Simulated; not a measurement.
# CH6NOSi: atomisation energy from a Python script

A script is to give an atomisation energy; the system is CH6NOSi. SMILES: [O]CN[SiH3].

Computed with the Python package of the program. Level of theory: PBE/cc-pVDZ.

**1. The system**

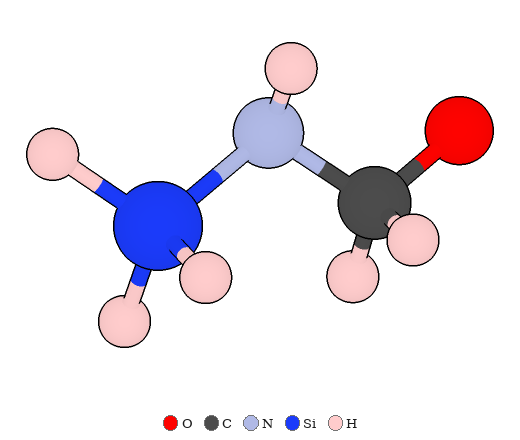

The structure that the script starts from, seen from a chosen angle (oxygen red, carbon dark grey, nitrogen light blue, silicon blue, hydrogen pink).

No structure file is read: the coordinates are typed or built in the script.

**2. Script**

run_tae.py reads:

```python
'''Atomisation energy of CH6NOSi at the given geometry.'''

from collections import Counter
import logging
import sys

import dft as az
from ase import Atoms

logging.basicConfig(stream=sys.stdout, format='[%(levelname)s] %(message)s')
logger = logging.getLogger('run')
logger.setLevel(logging.INFO)


def total_energy(molecule, charge=0, unpaired=0):
    calc = molecule.calculation().basis(gaussian='cc-pVDZ').functional('pbe')
    if charge:
        calc = calc.charge(charge)
    if unpaired:
        calc = calc.spin('collinear', total=unpaired)
    report = calc.run(threads=1).report
    if report['published_state_doubts']:
        print('  doubts:', report['published_state_doubts'])
    return report['free_energy_ev']

atoms = Atoms(['O', 'C', 'N', 'Si', 'H', 'H', 'H', 'H', 'H', 'H'], positions=[
    (-2.5321, -0.4287, -0.169),
    (-1.2975, 0.1953, 0.0106),
    (-0.2275, -0.7424, -0.3246),
    (1.3679, 0.0603, -0.1161),
    (-1.2541, 1.0835, -0.6568),
    (-1.2158, 0.5264, 1.0701),
    (-0.2595, -1.5272, 0.3661),
    (1.4666, 1.208, -1.0305),
    (1.5122, 0.5232, 1.2725),
    (2.4398, -0.8984, -0.4223),
])
system = az.Crystal.molecule_from_ase(atoms)

# Hund ground states
unpaired = {'O': 2, 'C': 2, 'N': 3, 'Si': 2, 'H': 1}
counts = Counter(site.symbol for site in system.cartesian_sites)
atom_energy = {s: total_energy(az.Crystal.molecule().atom(s, (0, 0, 0)), 0, unpaired[s]) for s in counts}
whole = total_energy(system, 0, 1)
for s, e in atom_energy.items():
    logger.info(f'{s:2s} x{counts[s]}  {e:14.5f} eV')
logger.info(f'CH6NOSi: {whole:.5f} eV')
split = sum(counts[s] * e for s, e in atom_energy.items()) - whole
logger.info(f'atomisation energy (no zero-point term): {96.485332 * split:.1f} kJ/mol, {split / sum(counts.values()):.3f} eV an atom')
```

**3. The input behind the calls**

The engine receives this input (first run):

```yaml
crystal:
  periodic: [false, false, false]
  atoms:
    - { symbol: O, position_ang: [0.0, 0.0, 0.0] }
basis:
  gaussian:
    orbitals: cc-pVDZ
hamiltonian:
  xc: pbe
magnetization:
  spin_polarized: true
  initial_magnetization: 2.0
```

**4. Launch**

Command:

```sh
$ python run_tae.py
```

The log of the run:

```text
[INFO] O  x1     -2040.34830 eV
[INFO] C  x1     -1028.27851 eV
[INFO] N  x1     -1483.48805 eV
[INFO] Si x1     -7870.05275 eV
[INFO] H  x6       -13.56836 eV
[INFO] CH6NOSi: -12537.62036 eV
[INFO] atomisation energy (no zero-point term): 3284.6 kJ/mol, 3.404 eV an atom
```

It took 9.5 s on 1 thread of Arm Neoverse V1, shared host; peak memory 0.27 GiB.

**5. Inputs of later runs**

The engine's inputs for some of the other runs:

Run 2, against run 1:

```diff
@@ -4 +4 @@
-    - { symbol: O, position_ang: [0.0, 0.0, 0.0] }
+    - { symbol: C, position_ang: [0.0, 0.0, 0.0] }
```

Run 5, against run 1:

```diff
@@ -4 +4 @@
-    - { symbol: O, position_ang: [0.0, 0.0, 0.0] }
+    - { symbol: H, position_ang: [0.0, 0.0, 0.0] }
@@ -12 +12 @@
-  initial_magnetization: 2.0
+  initial_magnetization: 1.0
```

Run 6, against run 1:

```diff
@@ -4 +4,10 @@
-    - { symbol: O, position_ang: [0.0, 0.0, 0.0] }
+    - { symbol: O, position_ang: [-2.5321, -0.4287, -0.169] }
+    - { symbol: C, position_ang: [-1.2975, 0.1953, 0.0106] }
+    - { symbol: "N", position_ang: [-0.2275, -0.7424, -0.3246] }
+    - { symbol: Si, position_ang: [1.3679, 0.0603, -0.1161] }
+    - { symbol: H, position_ang: [-1.2541, 1.0835, -0.6568] }
+    - { symbol: H, position_ang: [-1.2158, 0.5264, 1.0701] }
+    - { symbol: H, position_ang: [-0.2595, -1.5272, 0.3661] }
+    - { symbol: H, position_ang: [1.4666, 1.208, -1.0305] }
+    - { symbol: H, position_ang: [1.5122, 0.5232, 1.2725] }
+    - { symbol: H, position_ang: [2.4398, -0.8984, -0.4223] }
@@ -12 +21 @@
-  initial_magnetization: 2.0
+  initial_magnetization: 1.0
```

**6. What each run gave**

The 6 runs, in the order started:

| run | system | unpaired or total moment | energy (eV) | <S²> | SCF cycles | CPU time (s) |
| --- | --- | --- | --- | --- | --- | --- |
| 1 | O | 2 | -2040.3483 | 2.00 | 28 | 0.21 |
| 2 | C | 2 | -1028.2785 | 2.00 | 30 | 0.2 |
| 3 | N | 3 | -1483.4881 | 3.75 | 9 | 0.1 |
| 4 | Si | 2 | -7870.0527 | 2.00 | 31 | 0.38 |
| 5 | H | 1 | -13.5684 | 0.75 | 6 | 0.04 |
| 6 | CH6NOSi | 1 | -12537.6204 | 0.75 | 43 | 8.1 |

Totals carry meaning only in balanced differences at one level of theory.

**7. Outcome**

```
                         quantity          value
atomisation energy, no zero point  3284.6 kJ/mol
                    runs compared              6
```

What this shows: Zero-point motion and spin-orbit terms of the atoms are left out, and both would lower it. 3284.6 kJ/mol from the electronic energies, without the zero-point term. Reading the output:
- The geometry is a force-field or estimated start, not a minimum of this method, and the basis set is short of its limit. All parts are taken at fixed geometry, without zero-point energy.
- The species is open-shell (spin multiplicity 2).
- For Al to Cl the sets with a tight d function, cc-pV(X+d)Z, are usual.
